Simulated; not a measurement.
# 1T-CaCl2 monolayer: dipole of the cell against applied field, fitted and tested on a withheld row

System: 1T-CaCl2 monolayer, 2 Cl and 1 Ca in the cell. Cell as run: a = 4.070, b = 4.070, c = 20.840 Å, angles 90.0, 90.0, 120.0°, 3 atoms. From the study “1T-CaCl2 monolayer in a perpendicular field”.

Method: plane-wave DFT, PBE-D3(BJ), built-in PAW; response to a field along the normal, atoms held. Semilocal functionals give gaps that are too small, and excitons are not included.

Computed values, one withheld:

```csv
applied field (V/Å),dipole of the cell (e·Å)
-0.05,-0.0144
0,0.0000
0.05,?
0.1,0.0288
0.2,0.0575
0.3,0.0863
```

Choose a law, fit it, and give the withheld dipole of the cell (applied field = 0.05 V/Å).

**Law.** In a weak field the induced dipole is proportional to the field, so the points should lie on a straight line whose intercept is the permanent dipole. In symbols, p = c0 + c1 F, with dipole of the cell in e·Å.

**Fit.** Least squares on 5 rows: the means are 0.11 for F and 0.03164 for the value; the sums about the means are Sxx = 0.082 and Sxy = 0.023588. So c1 = Sxy/Sxx = 0.287659 and c0 = 0.03164 − c1 × 0.11 = -2.4390e-6.

```csv
applied field (V/Å),computed,fit,computed − fit
-0.05,-0.0144,-0.01439,-0.00001
0,0.0000,0.00000,0.00000
0.1,0.0288,0.02876,0.00004
0.2,0.0575,0.05753,-0.00003
0.3,0.0863,0.08630,0.00000
```

The slope, 0.288 e Å²/V, is the response of the cell; times 14.40 eV Å it is a polarisability volume α of 4.14 Å³. Over the cell's area of 14.35 Å², 4πα/A = 3.63 Å, which in a slab model is d (1 − 1/ε).

**Prediction.** At applied field = 0.05 V/Å the law predicts 0.01438 e·Å. The computed value is 0.0144 e·Å, within one unit of its last digit of the prediction. The row lies between fitted rows, so this is an interpolation. The miss is of the size of the rounding of the printed values.

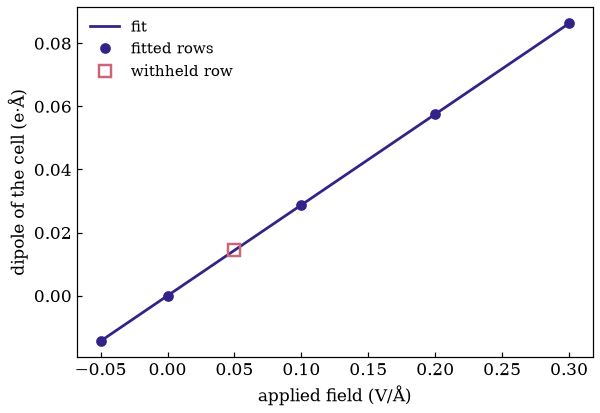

The rows, the fitted law and the withheld row.

Measured cost of this study's runs, whether or not they are used above (PBE-D3(BJ), CaCl2, 3 atoms, k-mesh 12×12×1, cutoff 420 eV), all on 2 threads of Arm Neoverse V1, shared host:

| run | runs | wall time |
| --- | --- | --- |
| SCF, bands and DOS | 2 | 18 s each |
| SCF and bands | 4 | 11 s each |

[Logs are printed without paths, hosts, clocks, repeated set-up lines and the standing remarks that a program may print on its own settings, such as how far it seeks lower states.]

[Hosts, paths, dates, database ids (printed as entryN), source tags and the programs' standing remarks are cut or masked in the printed files.]

[Maps of the electrostatic potential energy from the program leave out the sawtooth potential of an applied field or a dipole correction, so their vacuum need not be flat; planar profiles and work functions include it.]
